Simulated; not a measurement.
# The band structure of 1T-PbCl₂ 5 layers in an electric field

1T-PbCl₂ 5 layers; a = 4.350 Å in the plane. Calculated with the PBE functional (a plane-wave cutoff of 420 eV and 18 × 18 × 1 k-points). The field stands at right angles to the layer. Each panel has its zero at its own valence-band top.

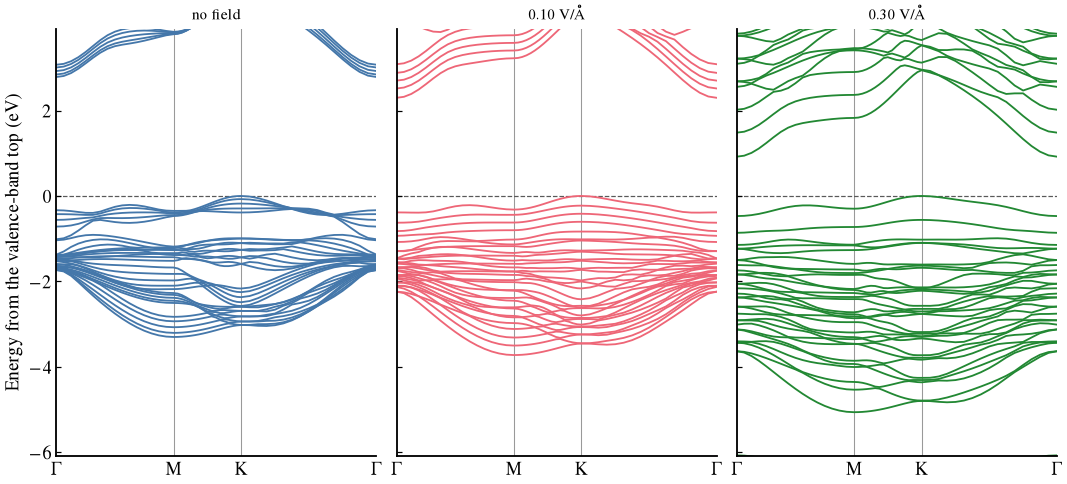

| field | gap on the path (eV) | smallest vertical gap (eV) | valence top | conduction bottom |
| --- | --- | --- | --- | --- |
| no field | 2.78 | 3.12 | K | Γ |
| 0.10 V/Å | 2.30 | 2.68 | K | Γ |
| 0.30 V/Å | 0.92 | 1.39 | K | Γ |

The gap on this path is largest with no field, 2.78 eV, and smallest with 0.30 V/Å, 0.92 eV. PBE as a rule gives too small a gap, so the measured one is probably larger. Spin–orbit coupling is left out.

What the underlying runs cost (PBE-D3(BJ), PbCl2, 15 atoms, k-mesh 18×18×1, cutoff 420 eV), all on 4 threads of Arm Neoverse V1, shared host:

| run | runs | wall time |
| --- | --- | --- |
| SCF, bands and DOS | 1 | 2.7 min |
| SCF and bands | 2 | 2.8 to 3 min each |
